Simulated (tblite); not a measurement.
# Run report: C$_{3}$H$_{8}$S$_{2}$, geometry relaxation

System: C$_{3}$H$_{8}$S$_{2}$.
Method: GFN2-xTB geometry optimisation, gas phase (tblite 0.8.0).

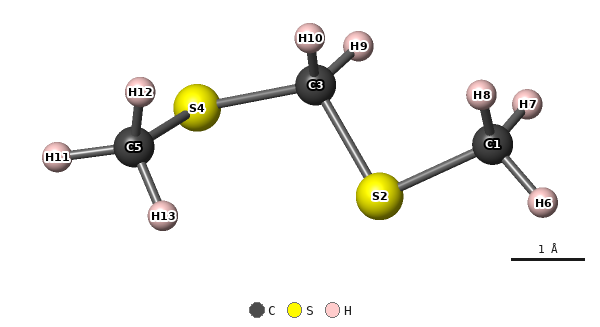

The structure as given in the input (ball-and-stick view, seen at a tilt; atoms are numbered from 1 in the order of the input). Bond lengths as drawn: C–H 1.09 to 1.10 Å and C–S 1.79 to 1.82 Å.

Key numbers

| quantity | value |
| --- | --- |
| outcome | converged |
| total energy | −461.7740 eV |
| hardware | 1 CPU thread, shared host |
| peak memory | 0.18 GiB |

Input
```
{"job": {"xc": "GFN2-xTB", "basis": "xTB", "kind": "relax"}, "charge": 0, "multiplicity": 1}
C     -2.379900    -0.013800    -0.688100
S     -0.903200    -0.936900    -0.273400
C     -0.082000     0.302400     0.776200
S      1.448500    -0.306600     1.494300
C      2.494200    -0.333100     0.033200
H     -3.026400    -0.621300    -1.340100
H     -2.953200     0.238600     0.211500
H     -2.119900     0.911600    -1.215500
H     -0.757900     0.565700     1.596100
H      0.109700     1.209700     0.197800
H      3.513600    -0.592500     0.316500
H      2.509000     0.652700    -0.441700
H      2.143000    -1.076000    -0.682900
```

The first line tells a small driver script what to run in tblite; the rest is the geometry in Å.

Command:
```bash
OMP_NUM_THREADS=1 python <driver script> task.json out
```

The program's output
```
step      E/eV     max force
  0    -461.72755    0.988
  1    -461.75364    0.323
  2    -461.75990    0.148
  3    -461.76273    0.122
  4    -461.76565    0.111
  5    -461.76677    0.075
  6    -461.76756    0.061
  7    -461.76812    0.073
  8    -461.76861    0.079
  9    -461.76894    0.062
 10    -461.76916    0.033
 11    -461.76916    0.033
 12    -461.76924    0.030
 13    -461.76942    0.030
 14    -461.76952    0.036
 15    -461.76979    0.052
 16    -461.77003    0.047
 17    -461.77029    0.042
 18    -461.77049    0.037
 19    -461.77072    0.042
 20    -461.77100    0.053
 21    -461.77131    0.052
 22    -461.77156    0.050
 23    -461.77175    0.040
 24    -461.77192    0.052
 25    -461.77208    0.049
 26    -461.77219    0.025
 27    -461.77225    0.017
 28    -461.77230    0.020
 29    -461.77238    0.027
 30    -461.77250    0.032
 31    -461.77262    0.027
 32    -461.77270    0.018
 33    -461.77277    0.028
 34    -461.77284    0.036
 35    -461.77293    0.031
 36    -461.77301    0.022
 37    -461.77307    0.023
 38    -461.77314    0.026
 39    -461.77324    0.042
 40    -461.77339    0.046
 41    -461.77353    0.032
 42    -461.77360    0.020
 43    -461.77363    0.019
 44    -461.77366    0.017
 45    -461.77369    0.015
 46    -461.77371    0.011
 47    -461.77372    0.008
 48    -461.77373    0.008
 49    -461.77373    0.007
 50    -461.77374    0.006
 51    -461.77374    0.006
 52    -461.77375    0.008
 53    -461.77376    0.010
 54    -461.77377    0.011
 55    -461.77378    0.013
 56    -461.77381    0.018
 57    -461.77385    0.021
 58    -461.77392    0.020
 59    -461.77397    0.016
 60    -461.77400    0.011
 61    -461.77402    0.010
 62    -461.77403    0.007
 63    -461.77403    0.004
 64    -461.77404    0.002
```

Trajectory as extended XYZ (Å, eV, eV/Å), 12 frames, from step=0 to step=64
```
13
Properties=species:S:1:pos:R:3:forces:R:3 step=0 energy=-461.72755
C    -2.3799   -0.0138   -0.6881   -0.8390   0.4590  -0.2470
S    -0.9032   -0.9369   -0.2734    0.1330  -0.4120  -0.1680
C    -0.0820    0.3024    0.7762   -0.2080   0.4290   0.1410
S     1.4485   -0.3066    1.4943    0.0250  -0.0070   0.3080
C     2.4942   -0.3331    0.0332    0.3510   0.0960  -0.6650
H    -3.0264   -0.6213   -1.3401    0.4520   0.1130   0.2590
H    -2.9532    0.2386    0.2115    0.2090  -0.1030  -0.0970
H    -2.1199    0.9116   -1.2155    0.0160  -0.2260   0.0910
H    -0.7579    0.5657    1.5961    0.1420  -0.1790   0.0130
H     0.1097    1.2097    0.1978    0.1010  -0.1050  -0.1050
H     3.5136   -0.5925    0.3165   -0.1820   0.0250   0.2110
H     2.5090    0.6527   -0.4417   -0.0700  -0.1240   0.1450
H     2.1430   -1.0760   -0.6829   -0.1300   0.0350   0.1140
13
Properties=species:S:1:pos:R:3:forces:R:3 step=5 energy=-461.76677
C    -2.4018    0.0036   -0.6919    0.0520  -0.0160   0.0120
S    -0.9086   -0.9427   -0.2857    0.0380   0.0510   0.0210
C    -0.0859    0.3120    0.7785    0.0150  -0.0430  -0.0260
S     1.4549   -0.2986    1.4966   -0.0130   0.0430  -0.0280
C     2.5031   -0.3312    0.0112   -0.0570   0.0150   0.0470
H    -3.0049   -0.6274   -1.3362    0.0120   0.0010   0.0060
H    -2.9459    0.2352    0.2198    0.0030   0.0100  -0.0080
H    -2.1170    0.9105   -1.2177   -0.0360   0.0250   0.0040
H    -0.7523    0.5500    1.6077    0.0580  -0.0380  -0.0290
H     0.1204    1.2029    0.1829   -0.0130  -0.0540   0.0040
H     3.5047   -0.5926    0.3390   -0.0570  -0.0020   0.0050
H     2.5037    0.6578   -0.4392    0.0160  -0.0260  -0.0240
H     2.1252   -1.0789   -0.6809   -0.0160   0.0340   0.0180
13
Properties=species:S:1:pos:R:3:forces:R:3 step=11 energy=-461.76916
C    -2.3968    0.0056   -0.6905    0.0210  -0.0110   0.0020
S    -0.9030   -0.9410   -0.2894   -0.0060  -0.0150  -0.0290
C    -0.0825    0.3066    0.7748    0.0060   0.0010   0.0080
S     1.4553   -0.2893    1.4985    0.0190   0.0100   0.0160
C     2.4954   -0.3280    0.0136    0.0030  -0.0010   0.0060
H    -2.9971   -0.6286   -1.3336   -0.0090  -0.0050  -0.0060
H    -2.9429    0.2362    0.2200    0.0100  -0.0050   0.0130
H    -2.1239    0.9159   -1.2170    0.0060   0.0130   0.0020
H    -0.7430    0.5401    1.6073   -0.0310   0.0060   0.0020
H     0.1202    1.1951    0.1778   -0.0070   0.0170  -0.0050
H     3.4926   -0.5944    0.3452    0.0180  -0.0180  -0.0090
H     2.5059    0.6564   -0.4451    0.0010   0.0150  -0.0050
H     2.1155   -1.0741   -0.6775   -0.0320  -0.0050   0.0060
13
Properties=species:S:1:pos:R:3:forces:R:3 step=17 energy=-461.77029
C    -2.3922    0.0035   -0.6916    0.0250  -0.0070   0.0150
S    -0.8949   -0.9423   -0.2991    0.0120   0.0160   0.0030
C    -0.0831    0.3068    0.7761    0.0000  -0.0040  -0.0210
S     1.4601   -0.2771    1.5045   -0.0220   0.0220  -0.0020
C     2.4963   -0.3277    0.0148   -0.0380   0.0010   0.0180
H    -2.9984   -0.6266   -1.3338    0.0140   0.0010  -0.0010
H    -2.9314    0.2299    0.2239   -0.0010  -0.0060   0.0120
H    -2.1209    0.9175   -1.2129   -0.0010   0.0010  -0.0070
H    -0.7557    0.5390    1.6005    0.0260  -0.0270   0.0030
H     0.1147    1.1974    0.1798    0.0060   0.0060  -0.0060
H     3.4955   -0.6051    0.3347   -0.0350  -0.0020   0.0010
H     2.5088    0.6566   -0.4448    0.0160  -0.0050  -0.0070
H     2.0969   -1.0714   -0.6682   -0.0030   0.0020  -0.0100
13
Properties=species:S:1:pos:R:3:forces:R:3 step=23 energy=-461.77175
C    -2.3795    0.0007   -0.6885   -0.0100   0.0000  -0.0100
S    -0.8768   -0.9415   -0.3147    0.0150   0.0270   0.0110
C    -0.0831    0.3100    0.7705    0.0000   0.0040   0.0080
S     1.4593   -0.2510    1.5130    0.0120  -0.0060  -0.0310
C     2.4838   -0.3267    0.0182    0.0170  -0.0040  -0.0220
H    -2.9894   -0.6240   -1.3321    0.0070  -0.0180   0.0000
H    -2.9134    0.2176    0.2332    0.0100  -0.0030  -0.0080
H    -2.1168    0.9190   -1.2075    0.0040   0.0010   0.0170
H    -0.7622    0.5248    1.5937   -0.0010   0.0110  -0.0070
H     0.1089    1.2057    0.1789   -0.0160  -0.0050   0.0110
H     3.4803   -0.6232    0.3263   -0.0070  -0.0170   0.0350
H     2.5184    0.6546   -0.4474   -0.0170  -0.0030   0.0000
H     2.0661   -1.0655   -0.6596   -0.0150   0.0120  -0.0030
13
Properties=species:S:1:pos:R:3:forces:R:3 step=29 energy=-461.77238
C    -2.3734   -0.0018   -0.6884   -0.0110   0.0050  -0.0030
S    -0.8650   -0.9359   -0.3206   -0.0050  -0.0230  -0.0140
C    -0.0833    0.3138    0.7700   -0.0010   0.0220   0.0130
S     1.4602   -0.2412    1.5120    0.0030  -0.0070   0.0150
C     2.4798   -0.3277    0.0161    0.0040  -0.0040  -0.0100
H    -2.9820   -0.6284   -1.3319    0.0130   0.0010   0.0020
H    -2.9041    0.2102    0.2361   -0.0030  -0.0100  -0.0050
H    -2.1151    0.9209   -1.2019   -0.0070  -0.0070  -0.0020
H    -0.7654    0.5228    1.5915   -0.0100   0.0100   0.0150
H     0.1022    1.2121    0.1816    0.0020   0.0230   0.0010
H     3.4709   -0.6367    0.3298   -0.0020  -0.0050  -0.0100
H     2.5214    0.6530   -0.4502    0.0110  -0.0030   0.0030
H     2.0496   -1.0606   -0.6600    0.0060  -0.0040  -0.0060
13
Properties=species:S:1:pos:R:3:forces:R:3 step=34 energy=-461.77284
C    -2.3701   -0.0049   -0.6891    0.0030  -0.0080   0.0020
S    -0.8563   -0.9306   -0.3234    0.0010   0.0300   0.0190
C    -0.0855    0.3233    0.7738    0.0040  -0.0060  -0.0080
S     1.4592   -0.2373    1.5120    0.0010   0.0110  -0.0120
C     2.4769   -0.3310    0.0135   -0.0030  -0.0010   0.0070
H    -2.9728   -0.6343   -1.3341   -0.0090  -0.0050  -0.0150
H    -2.9014    0.1996    0.2362   -0.0150  -0.0040   0.0030
H    -2.1176    0.9209   -1.1992   -0.0050   0.0020  -0.0070
H    -0.7703    0.5287    1.5951    0.0120  -0.0120  -0.0040
H     0.0969    1.2251    0.1886    0.0090  -0.0020   0.0070
H     3.4645   -0.6504    0.3273    0.0070  -0.0060  -0.0040
H     2.5296    0.6496   -0.4511    0.0040   0.0070   0.0060
H     2.0424   -1.0583   -0.6658   -0.0090  -0.0060   0.0060
13
Properties=species:S:1:pos:R:3:forces:R:3 step=40 energy=-461.77339
C    -2.3700   -0.0102   -0.6910   -0.0230   0.0140  -0.0070
S    -0.8454   -0.9162   -0.3232   -0.0120  -0.0300  -0.0330
C    -0.0831    0.3355    0.7764    0.0080   0.0130   0.0180
S     1.4623   -0.2256    1.5123    0.0210  -0.0070   0.0080
C     2.4747   -0.3352    0.0118    0.0120   0.0010  -0.0100
H    -2.9629   -0.6437   -1.3429    0.0180   0.0030   0.0130
H    -2.9088    0.1830    0.2333   -0.0020  -0.0030  -0.0180
H    -2.1273    0.9208   -1.1975   -0.0110  -0.0060   0.0110
H    -0.7675    0.5295    1.5999   -0.0040   0.0100   0.0150
H     0.0964    1.2438    0.2009    0.0030   0.0000  -0.0110
H     3.4582   -0.6726    0.3210   -0.0100   0.0020   0.0000
H     2.5433    0.6465   -0.4499    0.0020  -0.0150  -0.0010
H     2.0257   -1.0549   -0.6672   -0.0020   0.0170   0.0140
13
Properties=species:S:1:pos:R:3:forces:R:3 step=46 energy=-461.77371
C    -2.3719   -0.0119   -0.6928    0.0030  -0.0020   0.0010
S    -0.8411   -0.9091   -0.3271    0.0040   0.0010   0.0100
C    -0.0805    0.3415    0.7803    0.0000  -0.0050  -0.0050
S     1.4672   -0.2192    1.5140   -0.0060   0.0010   0.0060
C     2.4749   -0.3367    0.0113   -0.0010   0.0010   0.0000
H    -2.9553   -0.6501   -1.3477   -0.0020   0.0000  -0.0060
H    -2.9160    0.1730    0.2293   -0.0020  -0.0020   0.0040
H    -2.1365    0.9223   -1.1954   -0.0050   0.0070   0.0010
H    -0.7648    0.5322    1.6052    0.0030   0.0020  -0.0050
H     0.0976    1.2508    0.2057    0.0000  -0.0040  -0.0010
H     3.4549   -0.6853    0.3174    0.0040  -0.0030   0.0030
H     2.5526    0.6433   -0.4509    0.0030   0.0070  -0.0030
H     2.0145   -1.0503   -0.6653   -0.0020  -0.0040  -0.0050
13
Properties=species:S:1:pos:R:3:forces:R:3 step=52 energy=-461.77375
C    -2.3725   -0.0119   -0.6929    0.0000  -0.0020   0.0020
S    -0.8419   -0.9094   -0.3252   -0.0020   0.0050  -0.0020
C    -0.0800    0.3415    0.7803   -0.0010   0.0000  -0.0030
S     1.4673   -0.2193    1.5143    0.0000   0.0010  -0.0050
C     2.4754   -0.3366    0.0111   -0.0010  -0.0010   0.0040
H    -2.9541   -0.6501   -1.3496   -0.0010   0.0010  -0.0010
H    -2.9178    0.1709    0.2290   -0.0040  -0.0030   0.0010
H    -2.1395    0.9239   -1.1940    0.0060  -0.0020   0.0050
H    -0.7640    0.5340    1.6049    0.0010   0.0020  -0.0010
H     0.0988    1.2499    0.2047    0.0010  -0.0010  -0.0030
H     3.4550   -0.6863    0.3180   -0.0010   0.0000  -0.0010
H     2.5543    0.6438   -0.4508    0.0000  -0.0040   0.0030
H     2.0146   -1.0500   -0.6659    0.0020   0.0040   0.0010
13
Properties=species:S:1:pos:R:3:forces:R:3 step=58 energy=-461.77392
C    -2.3740   -0.0166   -0.6887   -0.0100   0.0040  -0.0010
S    -0.8403   -0.9081   -0.3243    0.0130  -0.0130  -0.0090
C    -0.0785    0.3479    0.7745    0.0030   0.0070   0.0040
S     1.4670   -0.2099    1.5144   -0.0080  -0.0100   0.0120
C     2.4751   -0.3380    0.0135    0.0050   0.0030  -0.0140
H    -2.9451   -0.6470   -1.3623   -0.0010   0.0040   0.0070
H    -2.9277    0.1454    0.2323   -0.0080   0.0000  -0.0050
H    -2.1432    0.9297   -1.1709    0.0020  -0.0030   0.0040
H    -0.7638    0.5467    1.5964   -0.0010   0.0030   0.0020
H     0.1034    1.2524    0.1939   -0.0020   0.0030  -0.0060
H     3.4490   -0.7041    0.3185    0.0060   0.0000   0.0070
H     2.5688    0.6422   -0.4451    0.0090   0.0170  -0.0030
H     2.0049   -1.0401   -0.6682   -0.0080  -0.0160   0.0010
13
Properties=species:S:1:pos:R:3:forces:R:3 step=64 energy=-461.77404
C    -2.3775   -0.0180   -0.6855   -0.0020   0.0010   0.0000
S    -0.8438   -0.9113   -0.3219   -0.0010   0.0020  -0.0010
C    -0.0775    0.3486    0.7704   -0.0010  -0.0010  -0.0020
S     1.4653   -0.2123    1.5135   -0.0010   0.0000   0.0000
C     2.4775   -0.3374    0.0140    0.0010   0.0000   0.0010
H    -2.9449   -0.6421   -1.3677   -0.0010  -0.0010   0.0000
H    -2.9376    0.1359    0.2329    0.0010  -0.0010   0.0010
H    -2.1435    0.9325   -1.1576   -0.0010   0.0000   0.0010
H    -0.7622    0.5556    1.5909    0.0000  -0.0010  -0.0020
H     0.1080    1.2484    0.1835    0.0000   0.0010   0.0010
H     3.4499   -0.7058    0.3217    0.0010   0.0010   0.0010
H     2.5747    0.6446   -0.4410    0.0010  -0.0020  -0.0010
H     2.0072   -1.0383   -0.6693    0.0020   0.0000   0.0000
```

Time and hardware: the GFN2-xTB geometry optimisation behind this (13 atoms in its input) needed 0.24 s of wall time on one thread of Arm Neoverse V2. The machine was shared, so the time is rough.
